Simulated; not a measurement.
# Band structure of 1T-MgBr₂ bilayer in an electric field

1T-MgBr₂ bilayer; a = 3.822 Å in the plane. A PBE calculation by the program (a plane-wave cutoff of 420 eV and 12 × 12 × 1 k-points). The field stands at right angles to the layer. Each panel has its zero at its own valence-band top.

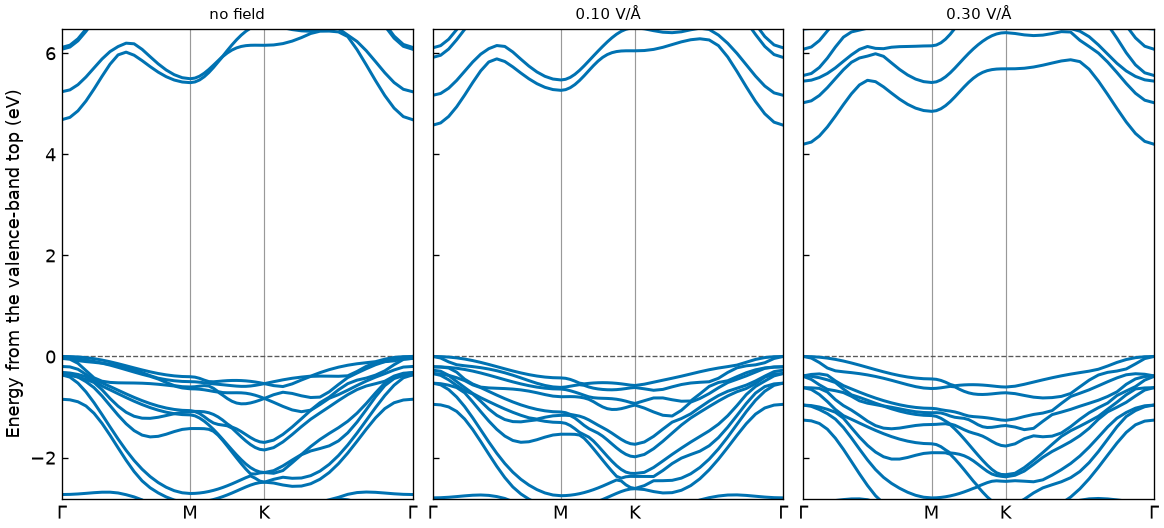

| field | gap on the path (eV) | smallest vertical gap (eV) | valence top | conduction bottom |
| --- | --- | --- | --- | --- |
| no field | 4.68 | 4.68 | Γ | Γ |
| 0.10 V/Å | 4.57 | 4.57 | Γ | Γ |
| 0.30 V/Å | 4.20 | 4.20 | Γ | Γ |

The gap on this path is largest with no field, 4.68 eV, and smallest with 0.30 V/Å, 4.20 eV. PBE as a rule gives too small a gap, so the measured one is probably larger. The run leaves out spin–orbit coupling, which splits some of these bands by up to a few tenths of an eV.

Run times and hardware (PBE-D3(BJ), MgBr2, 6 atoms, k-mesh 12×12×1, cutoff 420 eV), all on 4 threads of Intel Xeon at 2.50GHz (Skylake/Cascade Lake), shared host:

| run | runs | wall time |
| --- | --- | --- |
| SCF, bands and DOS | 1 | 21 s |
| SCF and bands | 2 | 22 to 24 s each |
